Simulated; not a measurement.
# Run report: WH$_{2}$OF$_{4}$, nudged elastic band

System: WH$_{2}$OF$_{4}$.
Method: RHF/def2-SVP.

The run did not end well. One setting was made poor on purpose. It belongs to a series of runs on one base structure; here: band between the two ends.

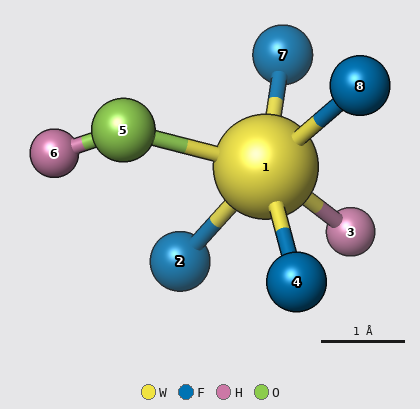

Fig. 1: The starting structure (ball-and-stick view, seen at a tilt; atoms are numbered from 1 in the order of the input). Sticks mark near contacts. Bond lengths as drawn: F–W 1.83 to 1.90 Å, H–O 0.95 Å, H–W 1.67 Å and O–W 1.84 Å.

## Outcome

```tsv
quantity	value
outcome	not converged
barrier, forward (band not converged)	1.356 eV
barrier, backward	2.008 eV
hardware	2 threads of Intel Xeon (Granite Rapids), 32 GiB of memory available, shared host
wall time	37 s (CPU time 69 s)
peak memory	0.29 GiB
```

The run did not converge: “NEB band did not converge after 6 iterations: max|band force component| = 3.69e0 eV/Å (threshold 5.0e-2); raise `neb.max_iterations` in a new run, which can start from the last band evaluated (`neb.initial_path`, with `crystal.atoms` and `neb.final_atoms` set to its first and last images), add images, or start from endpoints closer to local minima …” Its last values are not results. A deliberately poor setting: few iterations.

## The input
```yaml
crystal:
  periodic: [false, false, false]
  atoms:
    - { symbol: W, position_ang: [0.023076, 0.011068, -0.031013] }
    - { symbol: F, position_ang: [0.044642, 0.077091, 1.870807] }
    - { symbol: H, position_ang: [1.608795, -0.067028, 0.498557] }
    - { symbol: F, position_ang: [0.307627, 1.816542, -0.132464] }
    - { symbol: O, position_ang: [-1.770421, -0.065577, 0.369852] }
    - { symbol: H, position_ang: [-2.205062, -0.137519, 1.213606] }
    - { symbol: F, position_ang: [0.270847, -1.801049, -0.167382] }
    - { symbol: F, position_ang: [0.162995, 0.040171, -1.868763] }
basis:
  gaussian: { orbitals: def2-SVP }
hamiltonian:
  xc: hf
neb:
  order_check: false
  images: 5
  f_tol: 0.05
  max_iterations: 6
  final_atoms:
    - { symbol: W, position_ang: [-0.16372584, -0.56489044, -0.78212699] }
    - { symbol: F, position_ang: [-0.10070195, 1.40096928, 2.37123211] }
    - { symbol: H, position_ang: [0.57064444, 1.34290184, 1.76190745] }
    - { symbol: F, position_ang: [1.06128632, 0.59045047, 0.05738241] }
    - { symbol: O, position_ang: [-1.0724824, -0.71212609, 0.78366886] }
    - { symbol: H, position_ang: [-1.38309246, -0.28403239, 1.5718366] }
    - { symbol: F, position_ang: [-0.88388441, -2.0389364, -1.61354963] }
    - { symbol: F, position_ang: [0.4144553, 0.13936272, -2.39715081] }
  initial_path:
    images:
      - { positions_ang: [[0.023076, 0.011068, -0.031013], [0.044642, 0.077091, 1.870807], [1.608795, -0.067028, 0.498557], [0.307627, 1.816542, -0.132464], [-1.770421, -0.065577, 0.369852], [-2.205062, -0.137519, 1.213606], [0.270847, -1.801049, -0.167382], [0.162995, 0.040171, -1.868763]] }
      - { positions_ang: [[0.01568239, 0.00769242, -0.02038575], [0.33720587, 0.0514326, 1.8579198], [1.64839592, -0.04329788, 0.61253839], [0.20368111, 1.82800503, -0.08688543], [-1.82664052, -0.04518385, 0.24407644], [-2.23000146, -0.13613654, 1.12058163], [0.18256499, -1.81704885, -0.11243275], [0.1116107, 0.02823606, -1.86221234]] }
      - { positions_ang: [[0.00828877, 0.00431685, -0.00975851], [0.62976974, 0.02577421, 1.84503261], [1.68799685, -0.01956776, 0.72651979], [0.09973522, 1.83946807, -0.04130686], [-1.88286004, -0.0247907, 0.11830088], [-2.25494092, -0.13475408, 1.02755727], [0.09428299, -1.8330487, -0.0574835], [0.06022639, 0.01630111, -1.85566168]] }
      - { positions_ang: [[0.00089516, 0.00094127, 0.00086874], [0.92233362, 0.00011581, 1.83214541], [1.72759777, 0.00416237, 0.84050118], [-0.00421067, 1.8509311, 0.00427172], [-1.93907956, -0.00439755, -0.00747467], [-2.27988038, -0.13337162, 0.9345329], [0.00600098, -1.84904855, -0.00253425], [0.00884209, 0.00436617, -1.84911103]] }
      - { positions_ang: [[-0.05397851, -0.1876693, -0.26012984], [0.58132176, 0.46706697, 2.01184098], [1.34194666, 0.45040886, 1.1476366], [0.35095499, 1.43077089, 0.02197528], [-1.65021384, -0.24030706, 0.25623984], [-1.98095107, -0.18359187, 1.14696747], [-0.29062748, -1.9123445, -0.53953937], [0.14404649, 0.04936502, -2.03179095]] }
      - { positions_ang: [[-0.10885217, -0.37627987, -0.52112842], [0.24030991, 0.93401812, 2.19153654], [0.95629555, 0.89665535, 1.45477202], [0.70612065, 1.01061068, 0.03967884], [-1.36134812, -0.47621658, 0.51995435], [-1.68202177, -0.23381213, 1.35940203], [-0.58725595, -1.97564045, -1.0765445], [0.2792509, 0.09436387, -2.21447088]] }
      - { positions_ang: [[-0.16372584, -0.56489044, -0.78212699], [-0.10070195, 1.40096928, 2.37123211], [0.57064444, 1.34290184, 1.76190745], [1.06128632, 0.59045047, 0.05738241], [-1.0724824, -0.71212609, 0.78366886], [-1.38309246, -0.28403239, 1.5718366], [-0.88388441, -2.0389364, -1.61354963], [0.4144553, 0.13936272, -2.39715081]] }
```

Launched with:
```bash
dft run input.yaml --threads 2 --pin off --max-ram 3072MiB --backend cpu --events-out ev --progress --plain --runs-dir out
```

## Output
```
Engine: dft, x86_64-unknown-linux-gnu
Functional definition: HF
  exchange = exact_x
  correlation = 0
1161 factors; integrals over basis functions are off by at most 2.4e-4 eV
mean field evaluation 1: about -14681.2847 eV, gradient 7.3e1 eV
mean field evaluation 2: about -14681.5082 eV, gradient 7.3e1 eV
mean field evaluation 4: about -14691.3605 eV, gradient 4.3e0 eV
mean field evaluation 8: about -14691.4756 eV, gradient 8.3e-1 eV
mean field evaluation 16: about -14691.4797 eV, gradient 2.0e-5 eV
mean field -14691.47966702 eV, -539.9019195206 hartree, gradient 2.0e-5 eV, S^2 0.000000; 0 other end points of the search recorded, 0 dependent functions left out
the calculation of the forces begins
reference -14691.47966702 eV, -539.9019195206 hartree; 30, 30 occupied and 82, 82 virtual orbitals, 1161 factors
1161 factors; integrals over basis functions are off by at most 1.1e-3 eV
mean field evaluation 32: about -14682.5640 eV, gradient 6.1e1 eV
mean field -14692.13216937 eV, -539.9258985394 hartree, gradient 6.2e-5 eV, S^2 0.000000; 0 other end points of the search recorded, 0 dependent functions left out
[... from here on the field's lines of each further geometry are left out, up to the last ...]
NEB iter   1: max|band force component| = 9.507e0 eV/Å  barrier→ = 4.8065 eV  barrier← = 5.4590 eV  Δτ_max = 0.2000 Å  (602 SCF iters)
NEB iter   2: max|band force component| = 4.774e0 eV/Å  barrier→ = 3.1063 eV  barrier← = 3.7588 eV  Δτ_max = 0.2000 Å  (307 SCF iters)
NEB iter   3: max|band force component| = 3.851e0 eV/Å  barrier→ = 2.1350 eV  barrier← = 2.7875 eV  Δτ_max = 0.2000 Å  (318 SCF iters)
NEB iter   4: max|band force component| = 3.593e0 eV/Å  barrier→ = 1.4577 eV  barrier← = 2.1102 eV  Δτ_max = 0.2000 Å  (318 SCF iters)
NEB iter   5: max|band force component| = 3.352e0 eV/Å  barrier→ = 1.3635 eV  barrier← = 2.0160 eV  Δτ_max = 0.1995 Å  (331 SCF iters)
the calculation of the forces begins
reference -14691.75381391 eV, -539.9119942328 hartree; 30, 30 occupied and 82, 82 virtual orbitals, 1163 factors
these checks for a lower state are left out or cut short: starts, cluster_reference, orbital_swaps, neighbouring_geometries, increment
1161 factors; integrals over basis functions are off by at most 1.0e-3 eV
mean field -14692.05599104 eV, -539.9230990373 hartree, gradient 1.2e-5 eV, S^2 0.000000; 0 other end points of the search recorded, 0 dependent functions left out
the calculation of the forces begins
reference -14692.05599104 eV, -539.9230990373 hartree; 30, 30 occupied and 82, 82 virtual orbitals, 1161 factors
NEB iter   6: max|band force component| = 3.693e0 eV/Å  barrier→ = 1.3556 eV  barrier← = 2.0081 eV  Δτ_max = 0.1986 Å  (344 SCF iters)
```

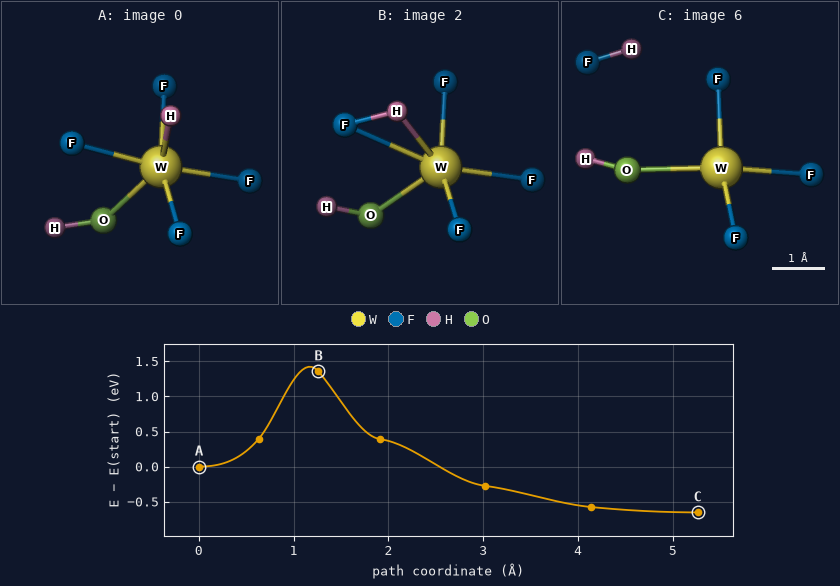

Fig. 2: Images of the last band (counted from 0; ball-and-stick, seen at a tilt) above the energy along the path; the line is a cubic interpolation that uses the forces. The highest image is number 2, 1.356 eV above the start and 2.008 eV above the end; the end lies 0.653 eV below the start. The path is 5.26 Å long. The band had not converged after 6 iterations.

```
Unfinished report: {"positions_ang":[[-0.07016060541224561,-0.030501809953783675,-0.27836102283196995],[0.1510223649583353,0.20482020974002488,1.8578366763067649],[0.9987367318011108,0.056725065428497194,1.147167792339389],[0.49738401179581027,1.7053234750234147,-0.25237157188957277],[-1.7337392356535206,-0.0989842822890636,0.4433842200114316],[-1.724816745534549,-0.17871480299053902,1.3976293926670287],[0.1915314082421105,-1.850664539489617,-0.40817134734011734],[0.13254106980294814,0.06569568453106638,-2.1539141392629544]],"unchecked":["starts","cluster_reference","orbital_swaps","neighbouring_geometries","increment"],"mean_field":{"relativity":"none","state":{"energy":{"ev":-14690.124049343669,"hartree":-539.852101489668},"converged":true,"gradient_ev":0.000024179160949641754,"stability":{"kind":"minimum","curvature_ev":7.8385350508153175},"curvature_floor_ev":0.00030000000000000003,"spin_squared":1.4210854715202004e-14},"others":[],"fillings":{"estimated":0,"unestimated":0,"tried":0,"untried":0,"excluded_magnetic_sites":0},"n_dropped_functions":0,"n_trapped_functions":0,"passes":{"evaluations":5,"products":51},"factors":{"origin":"Cholesky decomposition","count":1161,"bound_ev":0.0014413457269235814},"gradient_stop_ev":0.00009,"reference_kind":"stationary","symmetry":{"irreps":["A"],"axes":[[0.9999001282946961,-0.009891406915196854,-0.010094231297555947],[0.009853808306244816,0.999944351807086,-0.00376772490643445],[0.010130937672019447,0.0036678819971179147,0.9999419536870834]],"occupied":[{"A":30},{"A":30}]},"held":{"pivots":1161,"left_out":0,"joined":0},"density_repulsion":{"missed_ev":0.000022038271118486275,"excess_ev":5.239223247204193e-7,"most_excess_ev":0.000162,"are_drawn_again":false,"n_first_factors":1161,"energy_change_ev":0.0,"n_dropped_ends":0}},"factors":{"origin":"Cholesky decomposition","count":1161,"bound_ev":0.0014413457269235814},"n_frozen":0,"n_occupied":[30,30],"n_virtual":[82,82],"reference":{"ev":-14690.124049343669,"hartree":-539.852101489668},"total":{"ev":-14690.124049343669,"hartree":-539.852101489668},"forces_ev_per_angstrom":[[0.6548335285416419,-0.301834713830551,-2.7074492176771203],[1.4753144722383935,-0.3005319969709407,-0.5580504179928141],[-0.35412090778307886,-0.10497029699643724,1.582863029173077],[0.0498948650226456,0.855402815636198,0.11101954706277688],[-1.556462765552687,-0.03358237153880357,0.5986151104049171],[-0.40654467385310894,0.12648260484746804,-0.09511067248620639],[0.2538996309061865,-0.13855354729081243,0.33756940540193875],[-0.11681414951888794,-0.10241249385532906,0.7305432161144753]],"charge_distribution":{"dipole_moment_e_ang":[0.10532001390828594,-0.050288262951602256,0.5929328460485506],"mulliken_charges_e":[1.8346188729233663,-0.4072723198382384,0.27497890338235453,-0.4761121817767222,-0.4880515513269561,0.2412297332853306,-0.4835216792995247,-0.4958697773495846],"lowdin_charges_e":[0.005782583057456492,0.060324706221374313,0.004270053743243407,-0.029846392247545595,0.1157979628713175,-0.014518730950432657,-0.049535526987527945,-0.09227465570783622]},"n_threads":2,"memory_gib":2.556818182580173,"seconds":{"hamiltonian":1.028777229,"orbitals":0.0,"second_order":0.0,"solver_start":0.0,"cycles":0.0,"cycle":0.0,"perturbative":0.0,"full_ci_increment":0.0,"forces":0.0}}
this run last wrote the band of iteration 6 to [file]
Error: NEB band did not converge after 6 iterations: max|band force component| = 3.69e0 eV/Å (threshold 5.0e-2); raise `neb.max_iterations` in a new run, which can start from the last band evaluated (`neb.initial_path`, with `crystal.atoms` and `neb.final_atoms` set to its first and last images), add images, or start from endpoints closer to local minima. Where this run's directory can be resumed (`checkpoint.write`), a resume goes on for up to `neb.max_iterations` more; to start a new run from the last band, take its images' positions from the `neb_iteration` event of iteration 6 (`data.images[].positions_ang`), in the event stream of the run that computed that iteration (not this run's, if it was resumed behind it). With `checkpoint.write`, `steps/00-neb/state/checkpoint.json` in the run directory holds the last saved band, under `neb.evaluated.images[].positions_ang` (a band under a hybrid functional on support functions is neither saved nor resumed: `neb.initial_path` says where its path is): check the last entry of `neb.iterations` there, which is earlier than 6 if that iteration was not saved or its write failed. If the band's step has no `state` directory and holds `state.next`, a write was cut short, and the file is under `state.next` instead (behind a loss of power it can be under `state.prev`)
this run wrote the band of iteration 6 to [file] as well, whether or not its events were kept: a new run's `neb.initial_path` can list its `images[].positions_ang`
a run's events are kept only if it was started with --events-out <file>, and are in that file
```

## The last band as extended XYZ (Å, eV, eV/Å)
```
8
Properties=species:S:1:pos:R:3:forces:R:3 image=0 energy=-14691.47967
W     0.0231    0.0111   -0.0310    0.0104   0.0001  -0.0069
F     0.0446    0.0771    1.8708   -0.0146  -0.0025  -0.0025
H     1.6088   -0.0670    0.4986    0.0046   0.0017  -0.0023
F     0.3076    1.8165   -0.1325   -0.0016   0.0059   0.0011
O    -1.7704   -0.0656    0.3699    0.0054  -0.0004   0.0186
H    -2.2051   -0.1375    1.2136    0.0019   0.0030  -0.0115
F     0.2708   -1.8010   -0.1674   -0.0009  -0.0070   0.0007
F     0.1630    0.0402   -1.8688   -0.0053  -0.0006   0.0027
8
Properties=species:S:1:pos:R:3:forces:R:3 image=1 energy=-14691.08598
W    -0.0234   -0.0045   -0.1165    0.9535  -0.0322   0.2330
F    -0.0691    0.1431    1.8442   -0.4764  -0.0179   0.4487
H     1.3307   -0.0386    0.8034    0.7661  -0.3743  -1.1490
F     0.4035    1.7696   -0.2319   -0.1547   0.2097   0.0637
O    -1.7563   -0.0929    0.4009   -0.6787  -0.0368  -0.3109
H    -1.8572   -0.1496    1.3520   -0.3571   0.1186  -0.0510
F     0.2626   -1.8089   -0.3188    0.1425   0.1696   0.2757
F     0.1517    0.0554   -1.9801   -0.1952  -0.0365   0.4899
8
Properties=species:S:1:pos:R:3:forces:R:3 image=2 energy=-14690.12405
W    -0.0702   -0.0305   -0.2784    0.6548  -0.3018  -2.7074
F     0.1510    0.2048    1.8578    1.4753  -0.3005  -0.5581
H     0.9987    0.0567    1.1472   -0.3541  -0.1050   1.5829
F     0.4974    1.7053   -0.2524    0.0499   0.8554   0.1110
O    -1.7337   -0.0990    0.4434   -1.5565  -0.0336   0.5986
H    -1.7248   -0.1787    1.3976   -0.4065   0.1265  -0.0951
F     0.1915   -1.8507   -0.4082    0.2539  -0.1386   0.3376
F     0.1325    0.0657   -2.1539   -0.1168  -0.1024   0.7305
8
Properties=species:S:1:pos:R:3:forces:R:3 image=3 energy=-14691.08828
W    -0.1450   -0.1003   -0.4309   -1.0445  -0.8543  -2.1727
F     0.4309    0.2847    1.8835   -2.6179  -0.5875   1.9334
H     1.1604    0.3218    1.4084    3.1514   0.4306  -0.7712
F     0.5048    1.5867   -0.1537    0.5548   1.1889  -0.1530
O    -1.7887   -0.1064    0.4515   -0.2561   0.1324   0.7643
H    -1.7997   -0.2203    1.4025   -0.0843   0.0437  -0.3449
F    -0.0888   -1.9440   -0.5281    0.3199  -0.3156   0.1254
F     0.1686    0.0516   -2.2799   -0.0234  -0.0382   0.6186
8
Properties=species:S:1:pos:R:3:forces:R:3 image=4 energy=-14691.75381
W    -0.3449   -0.2714   -0.7285   -0.0643  -0.0186   0.0173
F     0.4964    0.3867    2.2991    0.0249  -0.1685   0.2183
H     0.9718    0.8644    1.6938    0.0226   0.2434   0.0016
F     0.5755    1.2495   -0.1484    0.0530   0.2323   0.0236
O    -1.7045   -0.1298    0.5334    0.2405  -0.0748  -0.0833
H    -1.5469   -0.1277    1.4760   -0.0629   0.0484  -0.1104
F    -0.2995   -2.0962   -0.9239   -0.1779  -0.3272  -0.0204
F     0.2945   -0.0017   -2.4482   -0.0360   0.0651  -0.0468
8
Properties=species:S:1:pos:R:3:forces:R:3 image=5 energy=-14692.05599
W    -0.2929   -0.4640   -0.8102    0.0200   0.0466  -0.0191
F     0.4101    0.9529    2.5555    0.0285   0.0469  -0.0666
H     0.8021    1.1688    1.7635   -0.1031  -0.0053   0.1119
F     0.6772    0.9679   -0.0735    0.0975   0.0279  -0.0591
O    -1.3414   -0.4891    0.6716    0.1082  -0.0429   0.1226
H    -1.6246   -0.0952    1.4849   -0.0971  -0.0122   0.0299
F    -0.6288   -2.1711   -1.3925   -0.1107  -0.1103  -0.0463
F     0.4409    0.0036   -2.4462    0.0567   0.0493  -0.0734
8
Properties=species:S:1:pos:R:3:forces:R:3 image=6 energy=-14692.13217
W    -0.1637   -0.5649   -0.7821    0.0075   0.0026  -0.0028
F    -0.1007    1.4010    2.3712   -0.0035   0.0018   0.0040
H     0.5706    1.3429    1.7619    0.0031   0.0003  -0.0026
F     1.0613    0.5905    0.0574   -0.0009  -0.0029  -0.0036
O    -1.0725   -0.7121    0.7837   -0.0034  -0.0054  -0.0001
H    -1.3831   -0.2840    1.5718   -0.0021   0.0028   0.0061
F    -0.8839   -2.0389   -1.6136   -0.0007  -0.0002  -0.0004
F     0.4145    0.1394   -2.3972    0.0000   0.0010  -0.0006
```
